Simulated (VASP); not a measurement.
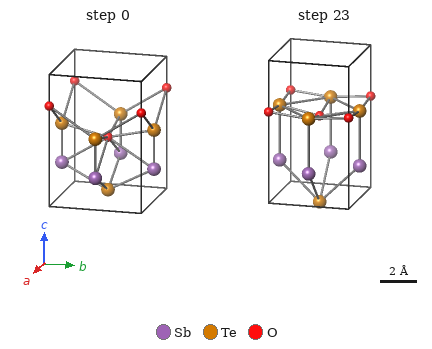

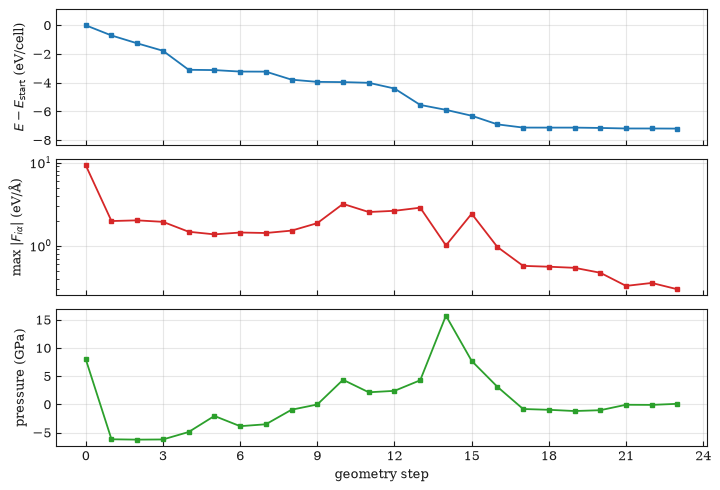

First and last geometry of a relaxation of a crystal of Sb$_{2}$Te$_{3}$O$_{2}$ (a generated structure, set up in P4mm), with the history of the run. The picture is a ball-and-stick view of the cell of the calculation, seen slightly off an axis.

The run lets cell and atoms move.

Method: Kohn-Sham DFT of a periodic cell, PBE, VASP PAW PBE potentials, recommended (VASP 6.6.1).

Input
```
ALGO = Fast
EDIFF = 1E-4
EDIFFG = -0.08
ENCUT = 520
GGA = PE
IBRION = 2
ISIF = 3
ISMEAR = 0
LASPH = True
LCHARG = False
LREAL = False
LWAVE = False
NELM = 60
NSW = 24
PREC = Normal
SIGMA = 0.15
```

Run as
```bash
cat potpaw_PBE.64/Sb/POTCAR potpaw_PBE.64/Te/POTCAR potpaw_PBE.64/O/POTCAR > POTCAR
mpirun -np 1 vasp_std > vasp.out
```

What do the curves and the structures tell?

The relaxation stopped without meeting its thresholds, so the last structure isn't shown to be converged. After 23 geometry steps the energy has fallen by 7.192 eV per cell of the calculation. The largest force component goes from 9.3 to 0.3 eV/Å. Pressure: 8.01 GPa at the start and 0.11 GPa at the end. An O atom moves most relative to the cell: 1.00 Å along −c. Largest moves by element: O 1.00 Å, Te 0.86 Å, Sb 0.11 Å. The volume changes by −18.4 %, with a = b 5.330 → 4.632 Å (−13.1 %), c 7.653 → 8.269 Å (+8.0 %). Some distances before and after: Sb–Te 2.266 → 3.186 Å, O–Te 3.172 → 2.327 Å, Te–Te 3.769 → 3.275 Å, O–Sb 3.137 → 3.582 Å. Bond angles that change, for instance: Te–Sb–Te 124.7° → 91.4°, Sb–Te–Sb 124.7° → 91.4°, Sb–Te–Sb 77.6° → 60.8°. The space group stays P4mm (No. 99). The volume changes by over a tenth within one run on a fixed set of plane waves, so the end point should be relaxed again from the new cell. It ran on 1 thread of AMD EPYC 9R45 96-Core Processor (Zen 5) (shared host).

Limits of the set-up: layers or molecules are held without a dispersion correction, so their spacing is unreliable.

Cost: the PBE cell relaxation behind this (7 atoms in its input) lasted 4.2 min of wall time on one MPI rank of AMD EPYC 9R45 (Zen 5). The machine was shared with other jobs.
